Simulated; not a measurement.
**V: a changed input and its effect**

System: V (1 atom in the cell).
Method of run A: DFT PBE, scalar-relativistic, plane waves, PAW, spin-polarised.

Text and figures count atoms from 1; the logs count them from 0 in places.

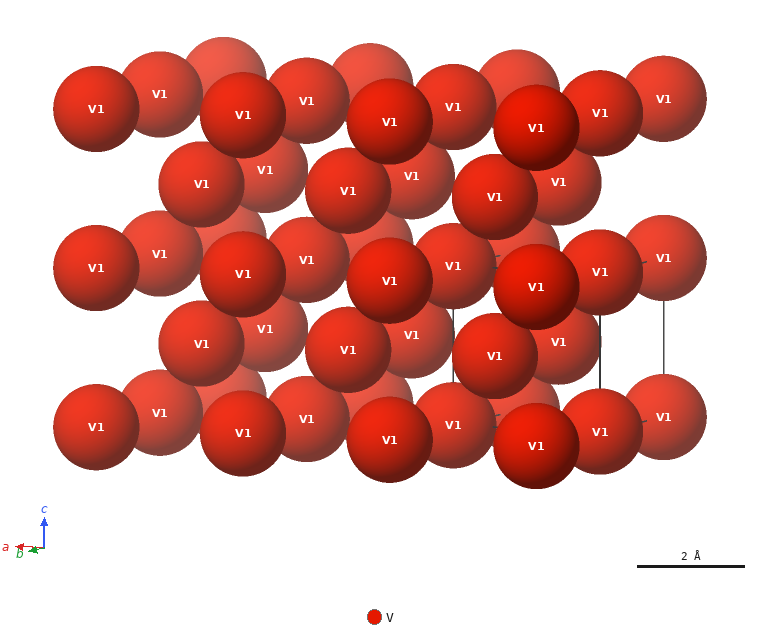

**Figure 1.** The input geometry (spheres-only view of the cell 2 times as large as that of the calculation, set on its symmetry axes, repeated 3 × 2 × 2, seen at an oblique angle; atoms are numbered from 1 in the order of the input).

## Input, run A
```yaml
crystal:
  lattice:
    - [-1.4993731752, 1.4993731752, 1.4993731752]
    - [1.4993731752, -1.4993731752, 1.4993731752]
    - [1.4993731752, 1.4993731752, -1.4993731752]
  atoms:
    - { symbol: V, position: [0.0, 0.0, 0.0], spin: 0.05 }
basis:
  ecutwfc: 600
  ecutrho_ratio: 5
kpoints:
  mp_grid: { grid: [10, 10, 10] }
hamiltonian:
  xc: pbe
scf:
  occupations: { method: gaussian, width: 0.05 }
output:
  forces: true
  stress: true
  eigenvalues: true
  populations: true
magnetization:
  spin_polarized: true
```

Hardware: 4 threads of an x86-64 CPU, shared host.

## Output, shortened to warnings, some set-up lines, iterations and results (run A)
```
WARN: the starting moments were not kept: the SCF closed with an absolute magnetisation of 1.0e-6 μB, where they sum to 0.05 μB in size (1 site). That is at most 0.1 of that sum. Measured as dr2_m measures the in/out step, that magnetisation stands 8.0e-13 eV from none, at or under the dr2_threshold of 1.0e-7 eV: it is no larger than a step whose dr2_m would equal this threshold. The system may …
Basis set: ecut = 600 eV, 429 PW (Γ), exchange–correlation on 48×48×48 points (8 copies of the dense FFT grid, shifted against one another)
Symmetry: 48 space group operations
k-points: 47 of 1000
Initial density: superposition of atomic densities (chi_scale 0.1, normalization cell)
[...]
SCF iter   1: F=—  HF=-2913.121195 eV  |F-HF|=—  |Δ(HF+E_count)|=         —  Δρ=5.91e-2 (↑5.91e-2 ↓5.37e-2)  dr2=1.58e0  dr2_m=1.10e-3  M=0.018 μB ∫|m|=0.018 μB  β_m=0.30  …
SCF iter   2: F=—  HF=-2912.149411 eV  |F-HF|=—  |Δ(HF+E_count)|=   9.72e-1  Δρ=1.47e-2 (↑1.47e-2 ↓1.21e-2)  dr2=7.33e-2  dr2_m=8.38e-4  M=0.005 μB ∫|m|=0.005 μB  β_m=0.33  …
SCF iter   3: F=—  HF=-2912.213862 eV  |F-HF|=—  |Δ(HF+E_count)|=   6.45e-2  Δρ=8.72e-3 (↑6.97e-3 ↓8.72e-3)  dr2=9.67e-3  dr2_m=3.88e-4  M=0.001 μB ∫|m|=0.001 μB  β_m=0.63  …
SCF iter   4: F=—  HF=-2912.387017 eV  |F-HF|=—  |Δ(HF+E_count)|=   1.73e-1  Δρ=3.79e-3 (↑3.18e-3 ↓3.79e-3)  dr2=4.54e-3  dr2_m=1.77e-5  M=0.001 μB ∫|m|=0.001 μB  β_m=0.82  …
SCF iter   5: F=—  HF=-2912.413761 eV  |F-HF|=—  |Δ(HF+E_count)|=   2.67e-2  Δρ=1.24e-3 (↑1.08e-3 ↓1.24e-3)  dr2=5.58e-4  dr2_m=1.68e-6  M=0.002 μB ∫|m|=0.002 μB  β_m=0.86  …
SCF iter   6: F=—  HF=-2912.413936 eV  |F-HF|=—  |Δ(HF+E_count)|=   1.75e-4  Δρ=9.92e-5 (↑9.92e-5 ↓5.16e-5)  dr2=7.93e-7  dr2_m=3.75e-7  M=0.001 μB ∫|m|=0.001 μB  β_m=0.93  …
SCF iter   7: F=—  HF=-2912.413939 eV  |F-HF|=—  |Δ(HF+E_count)|=   3.58e-6  Δρ=3.63e-5 (↑1.73e-5 ↓3.63e-5)  dr2=7.27e-8  dr2_m=7.75e-8  M=0.000 μB ∫|m|=0.000 μB  β_m=0.96  …
SCF iter   8: F=—  HF=-2912.413939 eV  |F-HF|=—  |Δ(HF+E_count)|=   2.62e-8  Δρ=1.89e-5 (↑1.89e-5 ↓1.09e-5)  dr2=1.00e-7  dr2_m=3.69e-9  M=0.000 μB ∫|m|=0.000 μB  β_m=0.98  …
SCF iter   9: F=—  HF=-2912.413939 eV  |F-HF|=—  |Δ(HF+E_count)|=   1.97e-8  Δρ=6.86e-6 (↑6.86e-6 ↓2.48e-6)  dr2=7.38e-9  dr2_m=1.31e-9  M=0.000 μB ∫|m|=0.000 μB  β_m=0.99  …
SCF iter  10: F=—  HF=-2912.413939 eV  |F-HF|=—  |Δ(HF+E_count)|=  9.17e-10  Δρ=1.68e-6 (↑1.68e-6 ↓9.82e-7)  dr2=8.21e-10  dr2_m=2.11e-11  M=0.000 μB ∫|m|=0.000 μB  β_m=1.00  …
SCF iter  11: F=-2912.413939 eV  HF=-2912.413939 eV  |F-HF|=4.55e-13  |Δ(HF+E_count)|=  7.23e-11  Δρ=3.69e-8 (↑3.69e-8 ↓3.67e-8)  dr2=2.37e-14  dr2_m=1.56e-13  M=0.000 μB …
SCF 1 converged in 11 iterations: F = -2912.413939 eV  dr2 = 2.37e-14
WARN: the starting moments were not kept: the SCF closed with an absolute magnetisation of 1.0e-6 μB, where they sum to 0.05 μB in size (1 site). That is at most 0.1 of that sum. Measured as dr2_m measures the in/out step, that magnetisation stands 8.0e-13 eV from none, at or under the …
SCF converged after 11 iterations
Magnetization: 0.0000 μB (6.5000 up, 6.5000 down)
Absolute magnetization: 0.0000 μB (∫|ρ↑−ρ↓|, with the PAW one-centre terms)
Spin contamination: 0.0000 ħ² per cell (⟨S²⟩ above its minimum at these occupations)
Per-site moments (μB) at R_I (Å): [(9.226184028475471e-7, 1.071258589067812)]
Free energy (F): -2912.413939 eV
Harris-Foulkes:  -2912.413939 eV  (|F-HF|=4.55e-13)
Internal energy: -2912.411843 eV  (E = F + TS)
E sigma→0 (E₀):  -2912.412891 eV
Entropy (-TS):   -0.002096 eV (-2.096 meV/atom)
Fermi energy:    16.499034 eV
--- Per-component energies (eV) ---
  E_band       = -145.300604
  E_kinetic    = 336.257565
  E_local      = -893.473480  (includes V_loc(G=0)·N_el)
  E_nonlocal   = -45.794981
  E_hartree    = 410.384682
  E_xc         = -130.536383
  E_vxc        = -165.493249  (∫ρ·V_xc dr)
  E_paw        = -1112.595452  (= ΣΔE_a)
  E_vpaw       = -197.565845  (= ΣTr[D̂ρ^β])
[...]
```

The input of run B differs as follows (lines with − go, lines with + come):
```diff
-    - [-1.4993731752, 1.4993731752, 1.4993731752]
-    - [1.4993731752, -1.4993731752, 1.4993731752]
-    - [1.4993731752, 1.4993731752, -1.4993731752]
+    - [-1.51, 1.51, 1.51]
+    - [1.51, -1.51, 1.51]
+    - [1.51, 1.51, -1.51]
-    - { symbol: V, position: [0.0, 0.0, 0.0], spin: 0.05 }
+    - { symbol: V, position: [0.0, 0.0, 0.0], spin: 1.0 }
```

Predict how the results change.

With the same functional and potentials, run B lies 2.2 meV per atom higher. The pressure goes from 0.71 to −3.14 GPa. The volume per atom goes from 13.48 to 13.77 Å³. The number of SCF iterations is the same. The plane waves at Γ go from 429 to 459.

## Output, shortened to warnings, some set-up lines, iterations and results (run B)
```
WARN: the starting moments were not kept: the SCF closed with an absolute magnetisation of 1.2e-6 μB, where they sum to 1 μB in size (1 site). That is at most 0.1 of that sum. Measured as dr2_m measures the in/out step, that magnetisation stands 3.3e-13 eV from none, at or under the dr2_threshold of 1.0e-7 eV: it is no larger than a step whose dr2_m would equal this threshold. The system may hold …
Basis set: ecut = 600 eV, 459 PW (Γ), exchange–correlation on 48×48×48 points (8 copies of the dense FFT grid, shifted against one another)
Symmetry: 48 space group operations
k-points: 47 of 1000
Initial density: superposition of atomic densities (chi_scale 0.1, normalization cell)
[...]
SCF iter   1: F=—  HF=-2913.242109 eV  |F-HF|=—  |Δ(HF+E_count)|=         —  Δρ=1.17e-1 (↑1.17e-1 ↓3.29e-2)  dr2=1.57e0  dr2_m=5.48e-1  M=0.151 μB ∫|m|=0.151 μB  β_m=0.30  …
SCF iter   2: F=—  HF=-2912.233308 eV  |F-HF|=—  |Δ(HF+E_count)|=    1.01e0  Δρ=5.85e-2 (↑5.85e-2 ↓4.57e-2)  dr2=7.32e-2  dr2_m=3.27e-1  M=0.058 μB ∫|m|=0.058 μB  β_m=0.39  …
SCF iter   3: F=—  HF=-2912.285694 eV  |F-HF|=—  |Δ(HF+E_count)|=   5.24e-2  Δρ=3.15e-2 (↑2.40e-2 ↓3.15e-2)  dr2=7.78e-3  dr2_m=9.40e-2  M=0.008 μB ∫|m|=0.009 μB  β_m=0.64  …
SCF iter   4: F=—  HF=-2912.409901 eV  |F-HF|=—  |Δ(HF+E_count)|=   1.24e-1  Δρ=2.14e-3 (↑2.14e-3 ↓1.48e-3)  dr2=1.60e-3  dr2_m=4.10e-5  M=-0.001 μB ∫|m|=0.001 μB  β_m=0.79  …
SCF iter   5: F=—  HF=-2912.411486 eV  |F-HF|=—  |Δ(HF+E_count)|=   1.59e-3  Δρ=1.18e-3 (↑6.01e-4 ↓1.18e-3)  dr2=3.61e-4  dr2_m=1.50e-5  M=0.004 μB ∫|m|=0.004 μB  β_m=0.83  …
SCF iter   6: F=—  HF=-2912.411685 eV  |F-HF|=—  |Δ(HF+E_count)|=   1.99e-4  Δρ=2.32e-4 (↑1.87e-4 ↓2.32e-4)  dr2=8.28e-7  dr2_m=5.39e-6  M=0.002 μB ∫|m|=0.002 μB  β_m=0.91  …
SCF iter   7: F=—  HF=-2912.411691 eV  |F-HF|=—  |Δ(HF+E_count)|=   6.55e-6  Δρ=1.16e-4 (↑1.14e-4 ↓1.16e-4)  dr2=3.42e-8  dr2_m=1.65e-6  M=0.001 μB ∫|m|=0.001 μB  β_m=0.96  …
SCF iter   8: F=—  HF=-2912.411692 eV  |F-HF|=—  |Δ(HF+E_count)|=   1.91e-7  Δρ=4.41e-5 (↑4.41e-5 ↓2.17e-5)  dr2=4.67e-7  dr2_m=3.29e-8  M=0.000 μB ∫|m|=0.000 μB  β_m=0.93  …
SCF iter   9: F=—  HF=-2912.411692 eV  |F-HF|=—  |Δ(HF+E_count)|=   1.47e-7  Δρ=7.53e-6 (↑7.53e-6 ↓3.53e-6)  dr2=1.20e-8  dr2_m=8.30e-10  M=0.000 μB ∫|m|=0.000 μB  β_m=0.96  …
SCF iter  10: F=—  HF=-2912.411692 eV  |F-HF|=—  |Δ(HF+E_count)|=   7.05e-9  Δρ=8.48e-7 (↑6.68e-7 ↓8.48e-7)  dr2=9.74e-12  dr2_m=6.98e-11  M=-0.000 μB ∫|m|=0.000 μB  β_m=0.98 …
SCF iter  11: F=-2912.411692 eV  HF=-2912.411692 eV  |F-HF|=6.96e-11  |Δ(HF+E_count)|=  4.09e-11  Δρ=4.66e-7 (↑4.14e-7 ↓4.66e-7)  dr2=9.57e-11  dr2_m=6.55e-13  M=-0.000 μB …
SCF 1 converged in 11 iterations: F = -2912.411692 eV  dr2 = 9.57e-11
WARN: the starting moments were not kept: the SCF closed with an absolute magnetisation of 1.2e-6 μB, where they sum to 1 μB in size (1 site). That is at most 0.1 of that sum. Measured as dr2_m measures the in/out step, that magnetisation stands 3.3e-13 eV from none, at or under the dr2_threshold …
SCF converged after 11 iterations
Magnetization: -0.0000 μB (6.5000 up, 6.5000 down)
Absolute magnetization: 0.0000 μB (∫|ρ↑−ρ↓|, with the PAW one-centre terms)
Spin contamination: 0.0000 ħ² per cell (⟨S²⟩ above its minimum at these occupations)
Per-site moments (μB) at R_I (Å): [(-5.101437890147187e-7, 1.0788511467644646)]
Free energy (F): -2912.411692 eV
Harris-Foulkes:  -2912.411692 eV  (|F-HF|=6.96e-11)
Internal energy: -2912.409694 eV  (E = F + TS)
E sigma→0 (E₀):  -2912.410693 eV
Entropy (-TS):   -0.001998 eV (-1.998 meV/atom)
Fermi energy:    16.093720 eV
--- Per-component energies (eV) ---
  E_band       = -150.689209
  E_kinetic    = 335.632472
  E_local      = -908.328826  (includes V_loc(G=0)·N_el)
  E_nonlocal   = -45.881550
  E_hartree    = 415.228842
  E_xc         = -130.332910
  E_vxc        = -165.214349  (∫ρ·V_xc dr)
  E_paw        = -1112.466076  (= ΣΔE_a)
  E_vpaw       = -197.354274  (= ΣTr[D̂ρ^β])
[...]
```

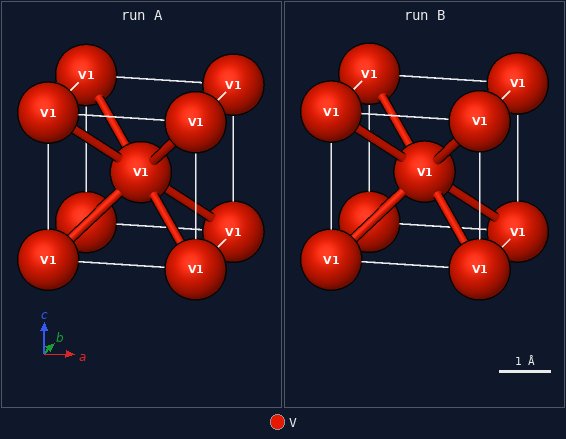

**Figure 2.** The two input geometries at one scale (ball-and-stick view of the cell 2 times as large as that of the calculation, set on its symmetry axes, seen slightly off an axis). The atoms keep their places relative to the cell (all moves are under 0.005 Å). The volume changes by +2.1 %, with a = b = c 2.999 → 3.020 Å (+0.7 %). Among the contacts that change: V1–V1 2.597 → 2.615 Å.

## The two runs side by side

```csv
quantity,run A,run B
outcome,converged,converged
free energy per atom (eV),−2912.4139,−2912.4117
"energy per atom, smearing taken to zero (eV)",−2912.4129,−2912.4107
gap on the mesh (eV),0.00,0.00
net moment of the cell (μB),0.00,0.00
absolute moment of the cell (μB),0.00,0.00
pressure (GPa),0.71,−3.14
volume per atom (Å³),13.48,13.77
largest force (eV/Å),0.000,0.000
SCF iterations,11,11
irreducible k-points,47,47
plane waves at Γ,429,459
wall time (shared host),1.1 s,1 s
```

For both runs: Warnings: some starting moments were not kept.
